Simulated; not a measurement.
**C2H5NSi (SMILES C=C=[SiH]N): density, localisation and related maps**

```
atom    x (Å)    y (Å)    z (Å)
   C   0.2411   1.9391  -0.9744
   C   0.1878   0.6733  -0.6238
  Si  -0.1271  -0.9245  -0.2001
   N  -0.3778  -1.5149   1.3910
   H   1.1921   2.4600  -1.1185
   H  -0.6505   2.5480  -1.1487
   H  -0.0600  -2.0237  -1.1820
   H   0.1653  -2.3005   1.7234
   H  -0.5709  -0.8568   2.1333
```

Theory: RKS PBE0-D4/6-31G* in the program.

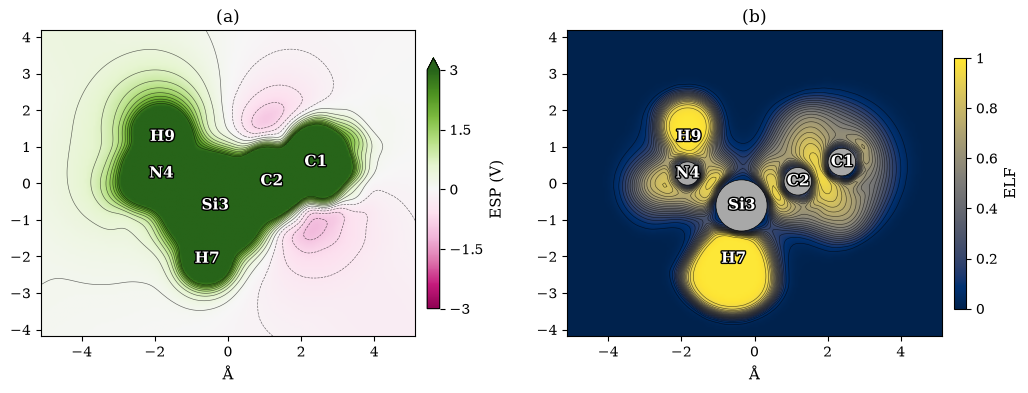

Figure 1. (a) molecular electrostatic potential; (b) ELF on the plane of atoms N4, Si3 and H7. Grey discs cover the atomic cores in the ELF map.

Q: What does the map show?

A: The plane passes through C, Si, N and H nuclei.
C–C (1.31 Å): the ELF peaks at about 0.95 between the atoms (a short, multiple covalent bond).
C–Si (1.68 Å): the ELF peaks at about 0.90 between the atoms, as expected for localised, covalent bonding.
Si–N (1.72 Å): the ELF peaks at about 0.90 between the atoms, as expected for a polar covalent bond.
N–H (1.01 Å): the ELF climbs to about 1 towards the hydrogen, as it does in any bond to H: a covalent bond by its length.
Si–H (1.48 Å): the ELF climbs to about 1 towards the hydrogen.
In this plane, outside the dense part of the molecule, the potential is most negative (−1.1 V) near C2.

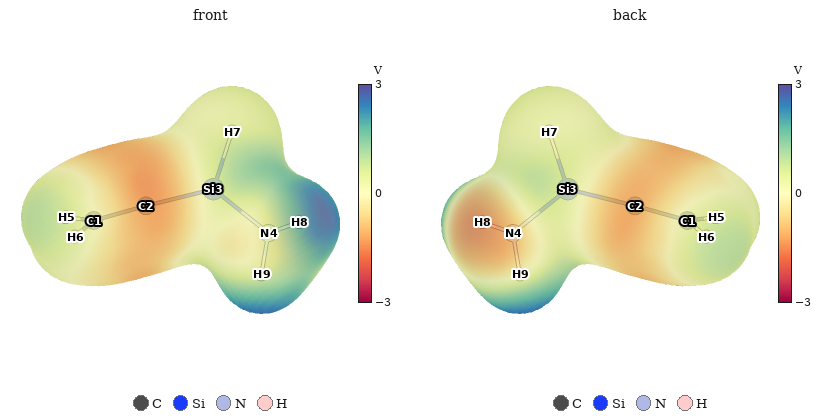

Figure 2. The molecular electrostatic potential painted on the density surface at 0.004 e/bohr³, seen from the front and from behind; red is negative and blue positive.

Q: Describe the electrostatic potential map.

A: The most negative region (about −1.4 V, or −32 kcal/mol for a unit charge) lies over C2 and N4, the most positive (about +2.6 V, or +60 kcal/mol for a unit charge) over H8 and H9.

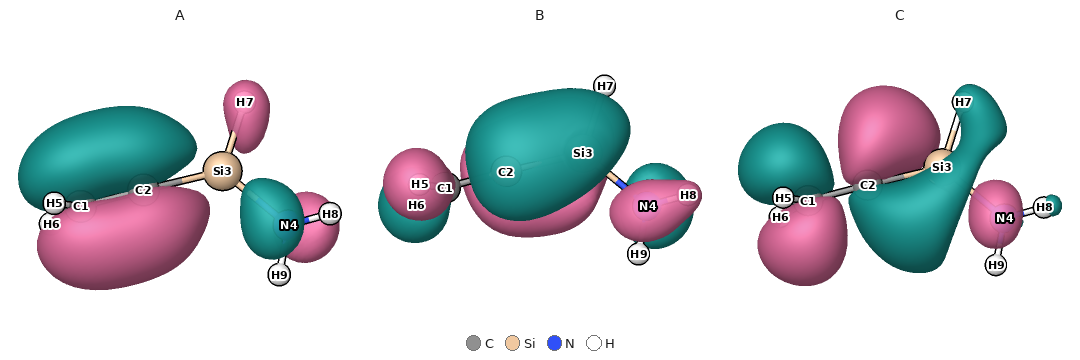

Figure 3. Three frontier orbitals at ±0.08 Å⁻³ᐟ² (teal and pink are the two phases), in no order.

Q: Which picture is the HOMO−1, the HOMO and the LUMO?

A: A is the HOMO−1 (−7.54 eV). By Hirshfeld shares it lies mainly on C1 (about 40 %), C2 (about 40 %) and N4 (about 5 %); π-bonding across C1–C2. B is the HOMO (−5.39 eV). Its weight (Hirshfeld) is mainly on C2 (about 40 %), Si3 (about 35 %), N4 (about 10 %) and C1 (about 5 %); π-bonding across C2–Si3. C is the LUMO (−0.34 eV). It lies mainly on C1 (about 30 %), C2 (about 25 %) and Si3 (about 25 %).

Q: What is the HOMO–LUMO gap?

A: 5.05 eV between the orbital energies.

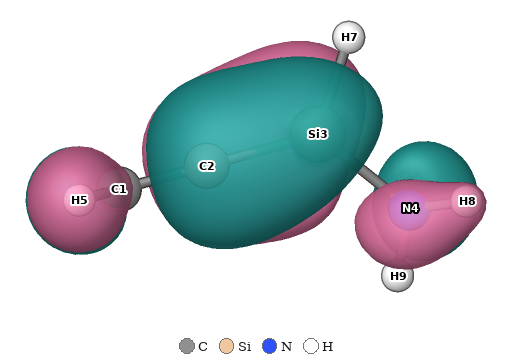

Figure 4. The HOMO at ±0.08 Å⁻³ᐟ² (teal and pink are the two phases), seen across its widest extent.

Q: Where does this orbital lie, and at what energy?

A: Its weight (Hirshfeld) is mainly on C2 (about 40 %), Si3 (about 35 %), N4 (about 10 %) and C1 (about 5 %); π-bonding across C2–Si3. Its energy is −5.39 eV.

The PBE0-D4/6-31G* relaxation behind this (9 atoms in its input) needed 68 s on one thread of Arm Neoverse V1, with a peak memory of 0.15 GiB. Command: `dft run input.yaml --threads 1 --pin off --max-ram 2048MiB --backend cpu --events-out ev --progress --plain --runs-dir out`. The host was shared with other jobs. The program was a development build.
